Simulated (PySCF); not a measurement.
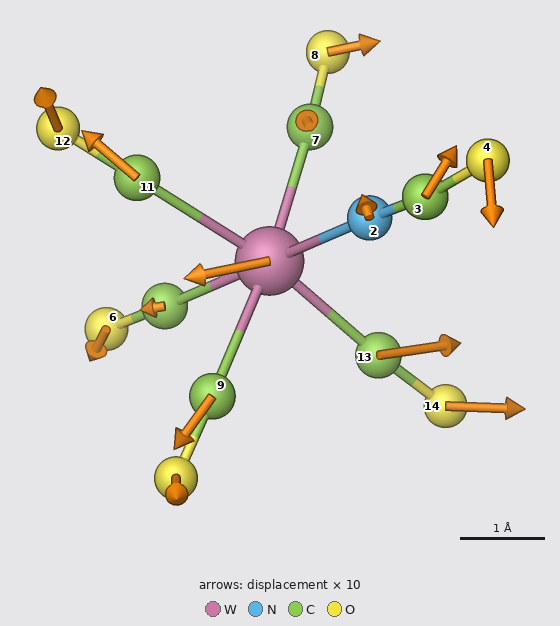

A relaxation of WC₆NO₆ (charge −1). The starting structure is drawn; orange arrows show the displacements, magnified 10 times. The two geometries are superimposed by the best rigid fit.

Style: ball-and-stick. Shown from a free direction.

The start comes from GFN2-xTB. Its atoms were then displaced at random by about 0.03 Å.

Method: PBE0-D3(BJ)/def2-SVP geometry optimisation, gas phase (PySCF 2.14.0, density-fitted response routines). 

**What did the optimiser do to the structure, and how much energy did it gain?**

The largest move after the best rigid fit is that of a C atom, 0.12 Å. By element the largest moves are C 0.12 Å, W 0.11 Å, O 0.10 Å, N 0.04 Å. Some distances before and after: C–W 1.898 → 2.060 Å, C–W 1.966 → 2.060 Å, C–N 1.153 → 1.188 Å, C–O 1.135 → 1.164 Å. Among the angles between lasting bonds that change: N–C–O 170.1° → 179.9°, W–C–O 169.9° → 176.8°, C–W–C 96.3° → 89.9°. The energy falls by 18.2 kcal/mol in 8 geometry steps. Cost: 7.7 min on 1 thread of Intel(R) Xeon(R) Platinum 8259CL CPU @ 2.50GHz, on a shared host.

Limits of the set-up: the basis has no diffuse functions, which an anion needs.
